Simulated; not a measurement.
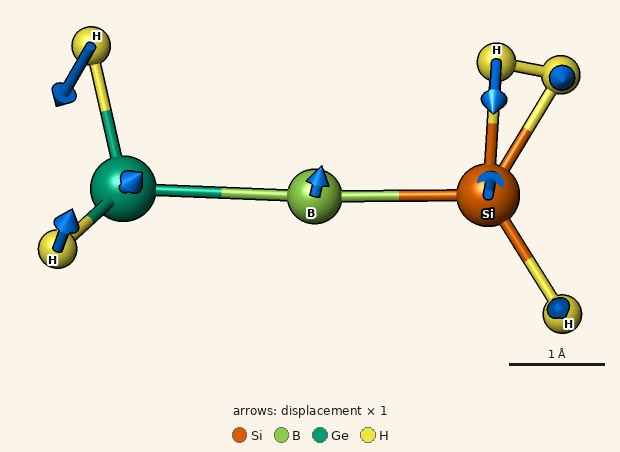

This is a relaxation of BGeSiH5. The starting structure is drawn; blue arrows show the displacements, at their true length. The two geometries are superimposed by the best rigid fit.

A ball-and-stick model, seen at a tilt.

All numbers below come from RKS PBE-D4/def2-SVP. (force threshold 0.03 eV/Å; at most 250 steps)

> What happened in the run?

The largest move after the best rigid fit is that of an H atom, 1.03 Å. By element the largest moves are H 1.03 Å, Si 0.76 Å, Ge 0.40 Å, B 0.35 Å. Some distances before and after: H–Si 1.420 → 1.720 Å, H–Si 1.479 → 1.696 Å, H–H 0.727 → 0.943 Å, B–Ge 2.019 → 1.890 Å. Bond angles that change, for instance: H–Si–H 142.4° → 89.8°, B–Si–H 94.5° → 69.8°, B–Si–H 121.5° → 98.1°. Over 13 geometry steps the energy falls by 3.324 eV. The largest force component goes from 6.4 to 0.024 eV/Å. The run took 21 s on 2 threads of Arm Neoverse V2, with other jobs on the host.
